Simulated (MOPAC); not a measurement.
**C4H6O2: geometry relaxation (part 1 of 2)**

- system: C4H6O2
- method: PM6-DH2, closed shell, dispersion DH2 (MOPAC 23.2.5)

The atoms were displaced at random from an optimised geometry.

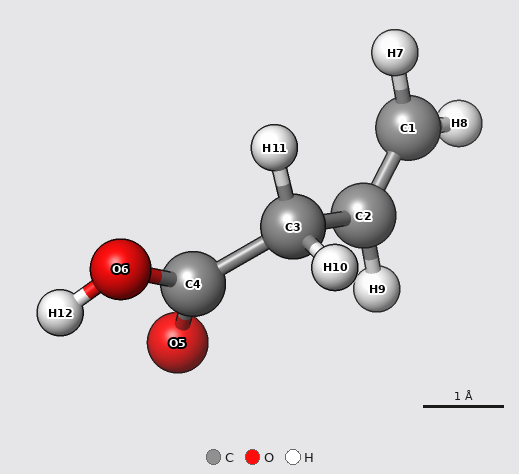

**Figure 1.** The input geometry (ball-and-stick view, seen at a tilt; atoms are numbered from 1 in the order of the input).

## Results in brief

| quantity | value |
| --- | --- |
| outcome | converged |
| total energy | −42.426239 hartree |
| dispersion energy | −0.000970 hartree |
| heat of formation | −82.95 kcal/mol |
| basis functions | 30 |
| largest force | 0.001 eV/Å |
| HOMO | −10.61 eV |
| LUMO | 0.43 eV |
| dipole moment | 1.91 D |
| hardware | 1 thread of Arm Neoverse N1, 16 GiB of memory available, shared host |
| peak memory | 0.074 GiB |

## Remarks

MOPAC's energies along a path are heats of formation.

## Input file (job.mop)
```
PM6-DH2 PRECISE DISP CYCLES=300 GNORM=0.05 MULLIK AUX(PRECISION=6) THREADS=1
job C4H6O2

C      1.578098 1    -1.274061 1     0.795426 1
C      0.449599 1    -0.624332 1     0.842670 1
C      0.115374 1     0.598885 1     0.014094 1
C     -1.210048 1     0.503754 1    -0.644484 1
O     -2.114181 1    -0.224236 1    -0.310379 1
O     -1.344922 1     1.407776 1    -1.632653 1
H      2.377879 1    -0.984894 1     0.095330 1
H      1.782998 1    -2.141919 1     1.414519 1
H     -0.330508 1    -0.922920 1     1.529763 1
H      0.133827 1     1.481021 1     0.630842 1
H      0.890901 1     0.758102 1    -0.752589 1
H     -2.246336 1     1.333175 1    -1.968228 1
```

Command:
```bash
mopac job.mop
```

## The program's output
```
MOPAC v23.2.5
PM6-DH2 CALCULATION RESULTS

 *  PM6-DH2    - CORRECT DISPERSION AND HYDROGEN BOND TERMS USING PM6-DH2
 *  PRECISE    - TIGHTER CRITERIA TO BE USED
 *  THREADS=1  - MULTI-THREADING NOT USED
 *  CYCLES=    - DO A MAXIMUM OF 300 STEPS
 *  GNORM      - EXIT WHEN GRADIENT NORM DROPS BELOW 0.050
 *  AUX        - OUTPUT AUXILIARY INFORMATION
 *  DISP       - PRINT DISPERSION AND HYDROGEN BOND ENERGIES
 *  MULLIK     - THE MULLIKEN ANALYSIS TO BE PERFORMED
PM6-DH2 PRECISE DISP CYCLES=300 GNORM=0.05 MULLIK AUX(PRECISION=6) THREADS=1
 job C4H6O2

   ATOM   CHEMICAL          X               Y               Z
  NUMBER   SYMBOL      (ANGSTROMS)     (ANGSTROMS)     (ANGSTROMS)

     1       C          1.57809800  *  -1.27406100  *   0.79542600  *
     2       C          0.44959900  *  -0.62433200  *   0.84267000  *
     3       C          0.11537400  *   0.59888500  *   0.01409400  *
     4       C         -1.21004800  *   0.50375400  *  -0.64448400  *
     5       O         -2.11418100  *  -0.22423600  *  -0.31037900  *
     6       O         -1.34492200  *   1.40777600  *  -1.63265300  *
     7       H          2.37787900  *  -0.98489400  *   0.09533000  *
     8       H          1.78299800  *  -2.14191900  *   1.41451900  *
     9       H         -0.33050800  *  -0.92292000  *   1.52976300  *
    10       H          0.13382700  *   1.48102100  *   0.63084200  *
    11       H          0.89090100  *   0.75810200  *  -0.75258900  *
    12       H         -2.24633600  *   1.33317500  *  -1.96822800  *

          CARTESIAN COORDINATES

    NO.       ATOM           X           Y           Z

     1         C          1.5781     -1.2741      0.7954
     2         C          0.4496     -0.6243      0.8427
     3         C          0.1154      0.5989      0.0141
     4         C         -1.2100      0.5038     -0.6445
     5         O         -2.1142     -0.2242     -0.3104
     6         O         -1.3449      1.4078     -1.6327
     7         H          2.3779     -0.9849      0.0953
     8         H          1.7830     -2.1419      1.4145
     9         H         -0.3305     -0.9229      1.5298
    10         H          0.1338      1.4810      0.6308
    11         H          0.8909      0.7581     -0.7526
    12         H         -2.2463      1.3332     -1.9682

           Empirical Formula: C4 H6 O2  =    12 atoms

      MOLECULAR POINT GROUP   :   C1

      RHF CALCULATION, NO. OF DOUBLY OCCUPIED LEVELS = 17

          Geometry optimization using EF

          DIAGONAL MATRIX USED AS START HESSIAN
```

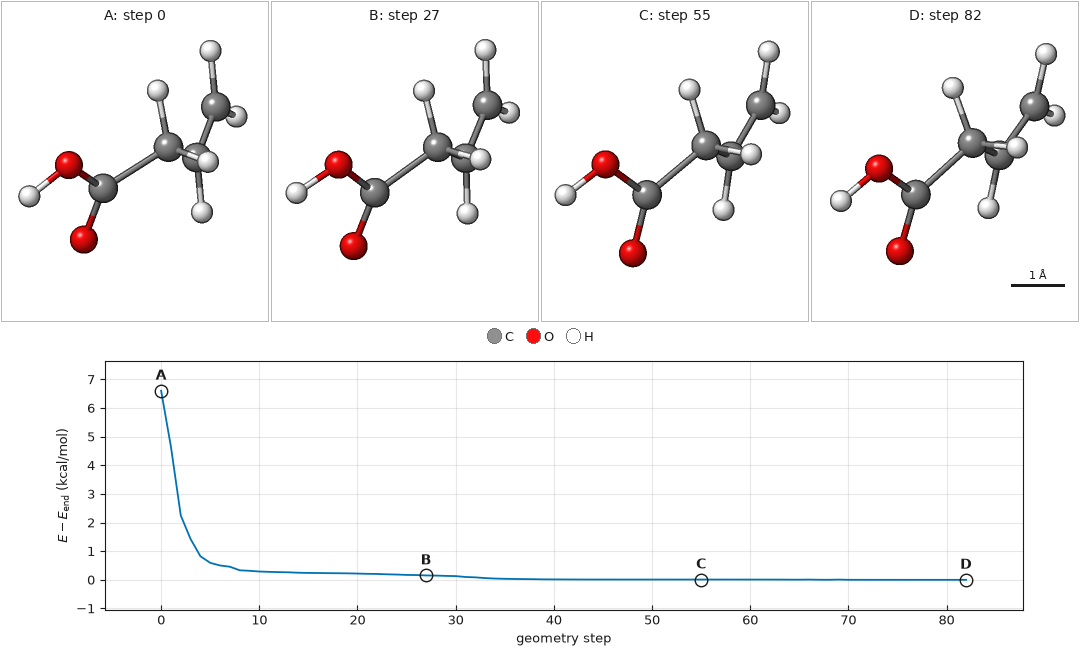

**Figure 2.** Frames of the relaxation (ball-and-stick view, seen at a tilt) above the curves, on which the letters mark them (steps are counted from 0).

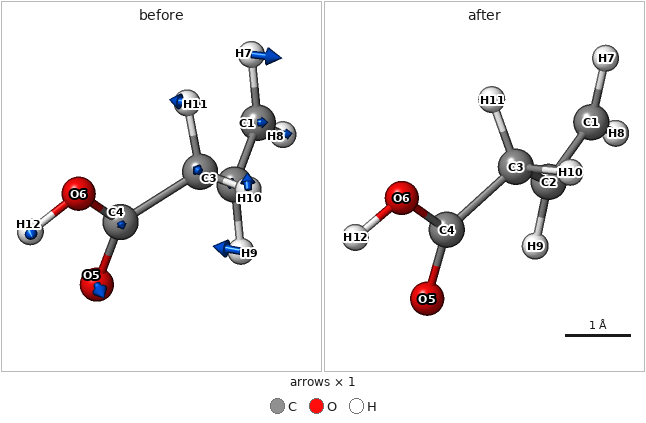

**Figure 3.** Before (left) and after (right) the relaxation, at one scale (ball-and-stick view, seen at a tilt). The blue arrows give the displacements, at true length. H7 moves most after the best rigid fit: 0.50 Å. Largest moves by element: H 0.50 Å, O 0.30 Å, C 0.17 Å. Among the contacts that change: C3–H10 1.077 → 1.118 Å, C4–O6 1.346 → 1.380 Å, O6–H12 0.965 → 0.994 Å, C1–C2 1.303 → 1.330 Å. Among the angles that change: C4–O6–H12 107.3° → 112.8°, C3–C4–O5 125.8° → 131.2°, H7–C1–H8 115.8° → 112.8°. The energy falls by 6.60 kcal/mol in 82 geometry steps. The largest force component goes from 7.6 to 0.00055 eV/Å. (Atoms are counted from 1 in the order of the input.)

```
 CYCLE:     1 TIME:   0.000 TIME LEFT:  2.00D  GRAD.:   289.936 HEAT: -76.34928
 CYCLE:     2 TIME:   0.016 TIME LEFT:  2.00D  GRAD.:   108.194 HEAT: -78.30821
 CYCLE:     3 TIME:   0.000 TIME LEFT:  2.00D  GRAD.:    69.406 HEAT: -80.70348
 CYCLE:     4 TIME:   0.008 TIME LEFT:  2.00D  GRAD.:    73.420 HEAT: -81.52679
 CYCLE:     5 TIME:   0.008 TIME LEFT:  2.00D  GRAD.:    40.081 HEAT: -82.12781
 CYCLE:     6 TIME:   0.008 TIME LEFT:  2.00D  GRAD.:    20.264 HEAT: -82.35913
 CYCLE:     7 TIME:   0.000 TIME LEFT:  2.00D  GRAD.:    17.748 HEAT: -82.45058
 CYCLE:     8 TIME:   0.008 TIME LEFT:  2.00D  GRAD.:    34.934 HEAT: -82.49423
 CYCLE:     9 TIME:   0.008 TIME LEFT:  2.00D  GRAD.:     6.950 HEAT: -82.61893
 CYCLE:    10 TIME:   0.000 TIME LEFT:  2.00D  GRAD.:     8.022 HEAT: -82.63623
 CYCLE:    11 TIME:   0.008 TIME LEFT:  2.00D  GRAD.:     4.426 HEAT: -82.66181
 CYCLE:    12 TIME:   0.000 TIME LEFT:  2.00D  GRAD.:     2.663 HEAT: -82.67317
 CYCLE:    13 TIME:   0.008 TIME LEFT:  2.00D  GRAD.:     3.572 HEAT: -82.68274
 CYCLE:    14 TIME:   0.000 TIME LEFT:  2.00D  GRAD.:     6.142 HEAT: -82.68961
 CYCLE:    15 TIME:   0.008 TIME LEFT:  2.00D  GRAD.:     3.362 HEAT: -82.70385
 CYCLE:    16 TIME:   0.000 TIME LEFT:  2.00D  GRAD.:     1.962 HEAT: -82.70971
 CYCLE:    17 TIME:   0.008 TIME LEFT:  2.00D  GRAD.:     1.702 HEAT: -82.71387
 CYCLE:    18 TIME:   0.000 TIME LEFT:  2.00D  GRAD.:     1.421 HEAT: -82.71845
 CYCLE:    19 TIME:   0.008 TIME LEFT:  2.00D  GRAD.:     1.491 HEAT: -82.72181
 CYCLE:    20 TIME:   0.000 TIME LEFT:  2.00D  GRAD.:     1.597 HEAT: -82.72554
 CYCLE:    21 TIME:   0.008 TIME LEFT:  2.00D  GRAD.:     1.797 HEAT: -82.73281
 CYCLE:    22 TIME:   0.000 TIME LEFT:  2.00D  GRAD.:     1.805 HEAT: -82.74205
 CYCLE:    23 TIME:   0.008 TIME LEFT:  2.00D  GRAD.:     1.533 HEAT: -82.74688
 CYCLE:    24 TIME:   0.008 TIME LEFT:  2.00D  GRAD.:     2.076 HEAT: -82.75919
 CYCLE:    25 TIME:   0.000 TIME LEFT:  2.00D  GRAD.:     2.204 HEAT: -82.76710
 CYCLE:    26 TIME:   0.008 TIME LEFT:  2.00D  GRAD.:     2.204 HEAT: -82.77980
 CYCLE:    27 TIME:   0.000 TIME LEFT:  2.00D  GRAD.:     1.798 HEAT: -82.78535
 CYCLE:    28 TIME:   0.008 TIME LEFT:  2.00D  GRAD.:     2.455 HEAT: -82.79866
 CYCLE:    29 TIME:   0.000 TIME LEFT:  2.00D  GRAD.:     1.681 HEAT: -82.80371
 CYCLE:    30 TIME:   0.008 TIME LEFT:  2.00D  GRAD.:     2.422 HEAT: -82.81454
 CYCLE:    31 TIME:   0.008 TIME LEFT:  2.00D  GRAD.:     2.290 HEAT: -82.82128
 CYCLE:    32 TIME:   0.000 TIME LEFT:  2.00D  GRAD.:     3.503 HEAT: -82.85238
 CYCLE:    33 TIME:   0.008 TIME LEFT:  2.00D  GRAD.:     2.247 HEAT: -82.86526
 CYCLE:    34 TIME:   0.000 TIME LEFT:  2.00D  GRAD.:     2.609 HEAT: -82.89103
 CYCLE:    35 TIME:   0.008 TIME LEFT:  2.00D  GRAD.:     4.573 HEAT: -82.90700
 CYCLE:    36 TIME:   0.000 TIME LEFT:  2.00D  GRAD.:     1.869 HEAT: -82.91605
 CYCLE:    37 TIME:   0.008 TIME LEFT:  2.00D  GRAD.:     1.237 HEAT: -82.92222
 CYCLE:    38 TIME:   0.008 TIME LEFT:  2.00D  GRAD.:     1.546 HEAT: -82.92637
 CYCLE:    39 TIME:   0.000 TIME LEFT:  2.00D  GRAD.:     1.447 HEAT: -82.92985
 CYCLE:    40 TIME:   0.008 TIME LEFT:  2.00D  GRAD.:     1.410 HEAT: -82.93518
 CYCLE:    41 TIME:   0.008 TIME LEFT:  2.00D  GRAD.:     0.906 HEAT: -82.93690
 CYCLE:    42 TIME:   0.000 TIME LEFT:  2.00D  GRAD.:     1.076 HEAT: -82.93868
 CYCLE:    43 TIME:   0.008 TIME LEFT:  2.00D  GRAD.:     0.896 HEAT: -82.93970
 CYCLE:    44 TIME:   0.000 TIME LEFT:  2.00D  GRAD.:     0.983 HEAT: -82.94111
 CYCLE:    45 TIME:   0.008 TIME LEFT:  2.00D  GRAD.:     0.350 HEAT: -82.94145
 CYCLE:    46 TIME:   0.008 TIME LEFT:  2.00D  GRAD.:     0.275 HEAT: -82.94162
 CYCLE:    47 TIME:   0.000 TIME LEFT:  2.00D  GRAD.:     0.219 HEAT: -82.94174
 CYCLE:    48 TIME:   0.008 TIME LEFT:  2.00D  GRAD.:     0.214 HEAT: -82.94183
 CYCLE:    49 TIME:   0.000 TIME LEFT:  2.00D  GRAD.:     0.220 HEAT: -82.94190
 CYCLE:    50 TIME:   0.008 TIME LEFT:  2.00D  GRAD.:     0.208 HEAT: -82.94190
 CYCLE:    51 TIME:   0.000 TIME LEFT:  2.00D  GRAD.:     0.131 HEAT: -82.94199
 CYCLE:    52 TIME:   0.008 TIME LEFT:  2.00D  GRAD.:     0.093 HEAT: -82.94196
 CYCLE:    53 TIME:   0.008 TIME LEFT:  2.00D  GRAD.:     0.085 HEAT: -82.94203
 CYCLE:    54 TIME:   0.000 TIME LEFT:  2.00D  GRAD.:     0.088 HEAT: -82.94205
 CYCLE:    55 TIME:   0.008 TIME LEFT:  2.00D  GRAD.:     0.094 HEAT: -82.94206
 CYCLE:    56 TIME:   0.000 TIME LEFT:  2.00D  GRAD.:     0.099 HEAT: -82.94210
 CYCLE:    57 TIME:   0.008 TIME LEFT:  2.00D  GRAD.:     0.252 HEAT: -82.94221
 CYCLE:    58 TIME:   0.000 TIME LEFT:  2.00D  GRAD.:     0.194 HEAT: -82.94227
 CYCLE:    59 TIME:   0.008 TIME LEFT:  2.00D  GRAD.:     0.155 HEAT: -82.94234
 CYCLE:    60 TIME:   0.000 TIME LEFT:  2.00D  GRAD.:     0.158 HEAT: -82.94241
 CYCLE:    61 TIME:   0.008 TIME LEFT:  2.00D  GRAD.:     0.342 HEAT: -82.94255
 CYCLE:    62 TIME:   0.008 TIME LEFT:  2.00D  GRAD.:     0.414 HEAT: -82.94268
 CYCLE:    63 TIME:   0.000 TIME LEFT:  2.00D  GRAD.:     0.777 HEAT: -82.94326
 CYCLE:    64 TIME:   0.008 TIME LEFT:  2.00D  GRAD.:     0.609 HEAT: -82.94376
 CYCLE:    65 TIME:   0.008 TIME LEFT:  2.00D  GRAD.:     0.871 HEAT: -82.94563
 CYCLE:    66 TIME:   0.000 TIME LEFT:  2.00D  GRAD.:     0.752 HEAT: -82.94638
 CYCLE:    67 TIME:   0.008 TIME LEFT:  2.00D  GRAD.:     4.435 HEAT: -82.94252
 CYCLE:    68 TIME:   0.000 TIME LEFT:  2.00D  GRAD.:     0.949 HEAT: -82.94888
 CYCLE:    69 TIME:   0.008 TIME LEFT:  2.00D  GRAD.:     0.405 HEAT: -82.94989
 CYCLE:    70 TIME:   0.008 TIME LEFT:  2.00D  GRAD.:     4.147 HEAT: -82.94333
 CYCLE:    71 TIME:   0.000 TIME LEFT:  2.00D  GRAD.:     0.202 HEAT: -82.95049
 CYCLE:    72 TIME:   0.008 TIME LEFT:  2.00D  GRAD.:     0.170 HEAT: -82.95087
 CYCLE:    73 TIME:   0.000 TIME LEFT:  2.00D  GRAD.:     0.741 HEAT: -82.95123
 CYCLE:    74 TIME:   0.008 TIME LEFT:  2.00D  GRAD.:     0.342 HEAT: -82.95136
 CYCLE:    75 TIME:   0.008 TIME LEFT:  2.00D  GRAD.:     0.255 HEAT: -82.95147
 CYCLE:    76 TIME:   0.000 TIME LEFT:  2.00D  GRAD.:     0.149 HEAT: -82.95166
 CYCLE:    77 TIME:   0.008 TIME LEFT:  2.00D  GRAD.:     0.129 HEAT: -82.95174
 CYCLE:    78 TIME:   0.000 TIME LEFT:  2.00D  GRAD.:     0.213 HEAT: -82.95178
 CYCLE:    79 TIME:   0.008 TIME LEFT:  2.00D  GRAD.:     0.126 HEAT: -82.95180
 CYCLE:    80 TIME:   0.008 TIME LEFT:  2.00D  GRAD.:     0.153 HEAT: -82.95179
 CYCLE:    81 TIME:   0.000 TIME LEFT:  2.00D  GRAD.:     0.055 HEAT: -82.95181
 CYCLE:    82 TIME:   0.008 TIME LEFT:  2.00D  GRAD.:     0.068 HEAT: -82.95181
 CYCLE:    83 TIME:   0.000 TIME LEFT:  2.00D  GRAD.:     0.022 HEAT: -82.95182

     GRADIENT =  0.02250 IS LESS THAN CUTOFF =  0.05000

 -------------------------------------------------------------------------------
 PM6-DH2 PRECISE DISP CYCLES=300 GNORM=0.05 MULLIK AUX(PRECISION=6) THREADS=1
 job C4H6O2

     GEOMETRY OPTIMISED USING EIGENVECTOR FOLLOWING (EF).
     SCF FIELD WAS ACHIEVED

                              PM6-DH2 CALCULATION

          FINAL HEAT OF FORMATION =        -82.95182 KCAL/MOL =    -347.07039 KJ/MOL

          TOTAL ENERGY            =     -26622.86698 KCAL/MOL = ELECTRONIC ENERGY + CORE-CORE REPULSION
          ENERGY OF ATOMS         =      26540.52415 KCAL/MOL
                              SUM =        -82.34283 KCAL/MOL
          DISPERSION ENERGY       =         -0.60898 KCAL/MOL
                              SUM =        -82.95182 KCAL/MOL = FINAL HEAT OF FORMATION

          TOTAL ENERGY            =      -1154.47678 EV
          ELECTRONIC ENERGY       =      -3999.52394 EV
          CORE-CORE REPULSION     =       2845.04716 EV
          COSMO AREA              =        126.54 SQUARE ANGSTROMS
          COSMO VOLUME            =        111.77 CUBIC ANGSTROMS

          GRADIENT NORM           =          0.02250          =       0.00650 PER ATOM
          IONIZATION POTENTIAL    =         10.610732 EV
          HOMO LUMO ENERGIES (EV) =        -10.611  0.429
          NO. OF FILLED LEVELS    =         17
          MOLECULAR WEIGHT        =         86.0902         POINT GROUP:  C1

          MOLECULAR DIMENSIONS (Angstroms)

            Atom       Atom       Distance
            H    12    H     8     6.51471
            H     7    O     5     3.06210
            H    10    H    12     1.68387

          SCF CALCULATIONS        =         89

          WALL-CLOCK TIME         =      0.398 SECONDS
          COMPUTATION TIME        =      0.291 SECONDS

   ATOM   CHEMICAL          X               Y               Z
  NUMBER   SYMBOL      (ANGSTROMS)     (ANGSTROMS)     (ANGSTROMS)
```
